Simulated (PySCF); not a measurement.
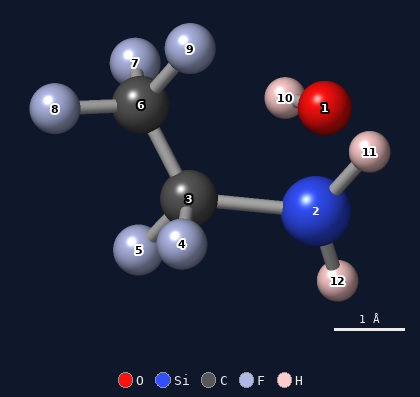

*The input geometry (ball-and-stick view, seen at a tilt; atoms are numbered from 1 in the order of the input). Sticks are drawn by distance; a stretched bond gets none, so the picture shows separate pieces.*

Bond lengths as drawn: C–C 1.53 Å, C–F 1.33 to 1.37 Å, C–Si 1.85 Å, H–O 0.96 Å and H–Si 1.33 to 1.40 Å.

# Spin–spin coupling calculation of C2H3F5OSi

- system: C2H3F5OSi
- method: PBE0/aug-cc-pVDZ indirect spin-spin coupling, non-relativistic, gas phase (PySCF 2.14.0)

Some settings of this run were made unusual or wrong on purpose. The geometry was changed on purpose from one at this level: GFN2-xTB, altered. Figures and captions count atoms from 1; the log counts them from 0 in places.

Log
```
final grid: 119688 points
cycle   1  E = -940.8924000451  dE =  1.482e+00  |g| = 1.298e+00  |ddm| = 7.214e+00
cycle   2  E = -937.8939259639  dE =  2.998e+00  |g| = 3.271e+00  |ddm| = 6.108e+00
cycle   3  E = -941.0756814659  dE = -3.182e+00  |g| = 7.887e-01  |ddm| = 5.292e+00
cycle   4  E = -941.2113178929  dE = -1.356e-01  |g| = 1.422e-01  |ddm| = 1.124e+00
cycle   5  E = -941.2176257643  dE = -6.308e-03  |g| = 5.691e-02  |ddm| = 5.073e-01
cycle   6  E = -941.2182373989  dE = -6.116e-04  |g| = 2.644e-02  |ddm| = 1.437e-01
cycle   7  E = -941.2183563637  dE = -1.190e-04  |g| = 8.637e-03  |ddm| = 4.012e-02
cycle   8  E = -941.2183695209  dE = -1.316e-05  |g| = 2.138e-03  |ddm| = 1.229e-02
cycle   9  E = -941.2183703617  dE = -8.408e-07  |g| = 8.511e-04  |ddm| = 4.103e-03
cycle  10  E = -941.2183704909  dE = -1.293e-07  |g| = 2.842e-04  |ddm| = 1.487e-03
cycle  11  E = -941.2183705039  dE = -1.299e-08  |g| = 6.907e-05  |ddm| = 4.203e-04
cycle  12  E = -941.2183705048  dE = -8.777e-10  |g| = 2.034e-05  |ddm| = 1.446e-04
converged SCF energy = -941.2183705048

Indirect spin-spin couplings (Hz)
  i      j    bonds     total        FC       PSO       DSO        SD
  0 O    1 Si   1     -0.596    -5.998     1.635     0.049     3.718
  0 O    3 F    3     -2.735    -3.201     3.101     0.138    -2.772
  0 O    4 F    3      0.872     0.025     0.515    -0.011     0.343
  0 O    6 F    4     -0.689    -2.507     2.269    -0.149    -0.302
  0 O    7 F    4     -0.467    -0.087    -0.559     0.141     0.039
  0 O    8 F    4     -1.327    -0.705    -0.386    -0.067    -0.169
  0 O    9 H    1    -92.691   -83.701    -8.625    -0.365         -
  0 O   10 H    2     -1.240    -1.025    -0.086    -0.129         -
  0 O   11 H    2     -1.307    -1.153    -0.130    -0.024         -
  1 Si   2 C    1    -96.896   -95.546     0.657    -0.210    -1.798
  1 Si   3 F    2    -30.519   -29.433    -3.814    -0.146     2.874
  1 Si   4 F    2    -35.460   -33.394     0.063    -0.047    -2.082
  1 Si   5 C    2     -4.623    -4.746     0.042    -0.054     0.136
  1 Si   6 F    3      2.193     2.266     0.114     0.005    -0.192
  1 Si   7 F    3     -3.595    -3.876     0.309     0.229    -0.258
  1 Si   8 F    3      0.072    -0.438     0.634    -0.100    -0.024
  1 Si   9 H    2      1.460     1.627    -0.316     0.323    -0.174
  1 Si  10 H    1   -275.710  -276.114     1.446    -0.384    -0.658
  1 Si  11 H    1   -274.872  -275.554     1.813    -0.374    -0.758
  2 C    3 F    1   -213.864  -233.487     2.297     1.534    15.792
  2 C    4 F    1   -252.689  -255.606    -9.632     1.531    11.019
  2 C    6 F    2     32.680    33.227    -1.077     0.456     0.073
  2 C    7 F    2     20.685    17.866     0.501     0.304     2.015
  2 C    8 F    2     42.598    43.099    -1.141     0.444     0.195
  2 C    9 H    3     -0.156    -0.226    -0.155     0.225         -
  2 C   10 H    2      8.401     8.569    -0.216     0.048         -
  2 C   11 H    2      5.501     5.707    -0.211     0.005         -
  3 F    4 F    2    434.678   129.173   203.353     0.306   101.846
  3 F    5 C    2     18.837    21.181    -3.297     0.513     0.440
  3 F    6 F    3     11.559    -9.608     4.256    -1.344    18.255
  3 F    7 F    3     -7.160     2.425   -12.998     0.589     2.824
  3 F    8 F    3     -6.932    -2.815    -1.492     0.379    -3.005
  3 F    9 H    4     -5.949    -3.952    -0.195    -1.323    -0.479
  3 F   10 H    3     -0.160    -0.009     0.285    -0.142    -0.294
  3 F   11 H    3     -2.876    -2.024     0.141    -0.872    -0.122
  4 F    5 C    2     23.141    24.853    -2.515     0.518     0.285
  4 F    6 F    3    -11.850     1.128   -14.476     0.692     0.806
  4 F    7 F    3    -13.981    -2.044   -11.733     0.354    -0.558
  4 F    8 F    3     21.669    -0.141     4.144    -1.357    19.023
  4 F    9 H    4      0.432     0.079    -0.214     0.569    -0.002
  4 F   10 H    3     17.062    18.812     0.075    -1.846     0.022
  4 F   11 H    3     -0.007     0.509    -0.747     0.614    -0.383
  5 C    6 F    1   -235.325  -212.870   -30.535     1.706     6.375
  5 C    7 F    1   -249.949  -223.492   -32.834     1.680     4.698
  5 C    8 F    1   -231.212  -210.093   -29.182     1.691     6.371
  5 C   10 H    3     -0.467    -0.480    -0.131     0.145         -
  5 C   11 H    3      3.094     3.298     0.053    -0.257         -
  6 F    7 F    2    110.890    96.383   -29.451     0.138    43.819
  6 F    8 F    2    157.681   106.499     3.588     0.235    47.360
  6 F    9 H    5     -0.290    -0.553    -1.900     2.111     0.052
  6 F   10 H    4     -0.211     0.079     0.282    -0.460    -0.113
  6 F   11 H    4     -0.862    -0.112     0.163    -0.843    -0.071
  7 F    8 F    2    111.041    98.384   -30.356     0.098    42.915
  7 F   10 H    4     -0.224     0.353     0.517    -1.057    -0.037
  7 F   11 H    4      2.817     3.611     0.583    -1.426     0.049
  8 F   10 H    4      2.674     2.520    -1.270     1.348     0.076
  8 F   11 H    4     -0.910     0.309     0.367    -1.521    -0.064
  9 H   10 H    3      0.638     1.466     1.745    -2.573         -
  9 H   11 H    3      0.301     0.522     0.634    -0.855         -
 10 H   11 H    2     28.062    31.948     0.470    -4.355         -
```

The run was set up as follows.

Input
```
{"job": {"kind": "j", "xc": "PBE0", "basis": "aug-cc-pVDZ", "scf": {"max_cycle": 59}}, "charge": 0, "multiplicity": 1}
O      1.868972     0.226671     0.937730
Si     0.992932    -1.205556    -0.299737
C     -0.483485    -0.165534    -0.721701
F     -1.284303    -1.150872    -1.208996
F     -0.249011     0.675394    -1.773744
C     -1.278797     0.620261     0.317647
F     -0.587597     1.710417     0.691841
F     -2.476703     1.034659    -0.086893
F     -1.461453    -0.116533     1.420518
H      1.975813     1.162913     0.777262
H      0.841203    -1.968744     0.867437
H      1.941464    -1.154276    -1.232961
```

The first line tells a small driver script what to run in PySCF; the rest is the geometry in Å.

Launch command:
```bash
OMP_NUM_THREADS=1 python <driver script> task.json out
```

Outcome

| quantity | value |
| --- | --- |
| outcome | converged |
| total energy | −941.218371 hartree |
| HOMO | −7.61 eV |
| LUMO | −2.35 eV |
| dipole moment | 3.26 D |
| hardware | 1 CPU thread, shared host |
| wall time | 59 s |
| peak memory | 1.1 GiB |

What went wrong

Some settings of this run were drawn to be unusual or wrong. It converged; results that depend on the unusual settings are not reference values.

Hardware: one thread of Intel Xeon 6975P-C. The machine was shared with other jobs.
